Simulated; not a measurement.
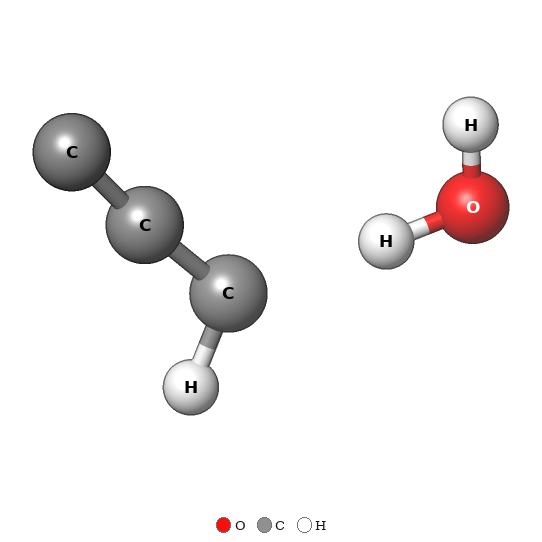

Charge −1, singlet. The computed structure is the end point of a PBE0-D4/def2-TZVPD optimisation. No frequency run is at hand to confirm it as a minimum.

Count the atoms of each element.

Answer. C₃H₃O⁻, 7 atoms: 3 carbon, 3 hydrogen and 1 oxygen. Judged by distances it falls into 2 fragments: H2O, C3H.

How many sets of symmetry-equivalent atoms are there?

Answer. 7: 1 O, 1 C, 1 C, 1 C, 1 H, 1 H, 1 H.

How many bonds of each kind are drawn?

Answer. 2 C–C, 2 O–H, 1 C–H. Sticks follow a distance rule.

What is the point group of this geometry?

Answer. Cs.

Run time: the PBE0-D4/def2-TZVPD run behind this (7 atoms in its input) took 24 s of wall time on 2 threads of Arm Neoverse V2. The host was shared with other jobs. The program was a development build.
